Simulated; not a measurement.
# The potential step between two gates: 1T-NiS2 bilayer, AA

Two oppositely charged gates put a neutral stack in a displacement field D. The voltage between them is D/ε₀ times an electrical distance, shorter than the real one because the stack screens.

How it was computed: unnamed code, plane waves with PAW datasets (the program's set soft_2), PBE-D3(BJ); isolated slab, charged sheets 4 Å from the outer atoms behind model barriers, atoms held. Voltages count from the uncharged case.

| run | D/ε₀ (V/nm) | step in an electron's potential, upper less lower gate (eV) |
| --- | --- | --- |
| run 1 | −3.619 | −2.220 |
| run 2 | −1.810 | −1.110 |
| run 3 | 0.000 | 0.000 |
| run 4 | 1.810 | 1.110 |
| run 5 | 3.619 | 2.220 |
| run 6 | 5.428 | ? |

Q: Estimate the withheld value from the rows shown.

A least-squares line through the 5 rows shown has slope 0.6134 and intercept 0.0000; no row lies more than 0.001 eV off it. The size of the slope, 0.613 nm, is the electrical distance; the sheets are 1.484 nm apart, and screening reaches beyond the outer atoms. At 5.428 it gives 0.6134 × 5.428 + 0.0000 = 3.330 eV, beyond the rows fitted. Rounding and scatter of the rows alone allow about ±0.001 eV there.

The run itself gives 3.330 eV: a miss of 0.000 eV, or 0.0 % of the value. Screening stays linear to within 1 % over this range.

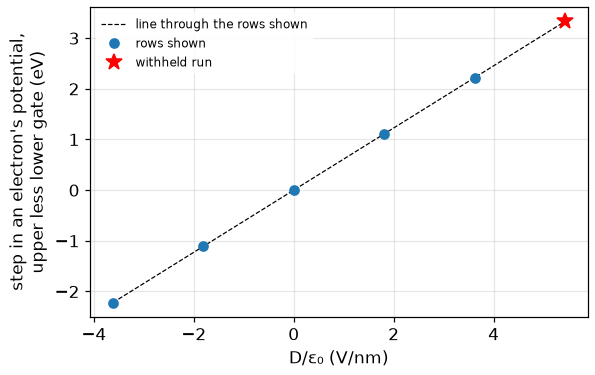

The fit and the withheld run.

Caveats: The gates are model sheets, not atoms.

Wall times in the study that this comes from, which may hold more runs than are used here (PBE-D3(BJ), NiS2, 6 atoms, cutoff 420 eV), all on 4 threads of Arm Neoverse V2, shared host:

| run | k-mesh | runs | wall time |
| --- | --- | --- | --- |
| cell relaxation | 12×12×1 | 1 | 44 s |
| SCF, bands and DOS | 24×24×1 | 3 | 50 to 55 s each |
| SCF and bands | 24×24×1 | 3 | 53 to 56 s each |
